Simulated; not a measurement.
# Band gap in an electric field: 1T-PbClBr bilayer, AA

Runs of 1T-PbClBr bilayer, AA, by PBE; each point is a run of its own. Spin–orbit coupling is left out, which changes the bands of Pb strongly.

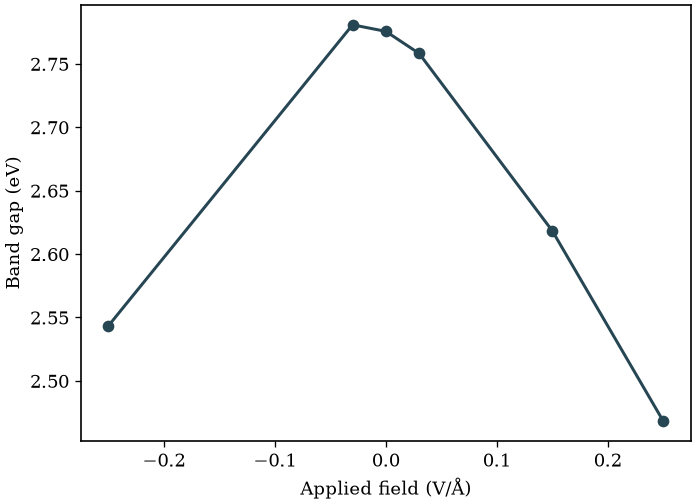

Without a field the gap is 2.78 eV; at 0.25 V/Å it is 2.47 eV.

Unless a measurement is named, the values are calculated.

Measured cost of this study's runs, whether or not they are used above (PBE-D3(BJ), PbBrCl, 6 atoms, k-mesh 18×18×1, cutoff 420 eV), all on 4 threads of AMD EPYC 9R14 (Zen 4), shared host:

| run | runs | wall time |
| --- | --- | --- |
| SCF, bands and DOS | 2 | 20 to 22 s each |
| SCF and bands | 4 | 15 s each |
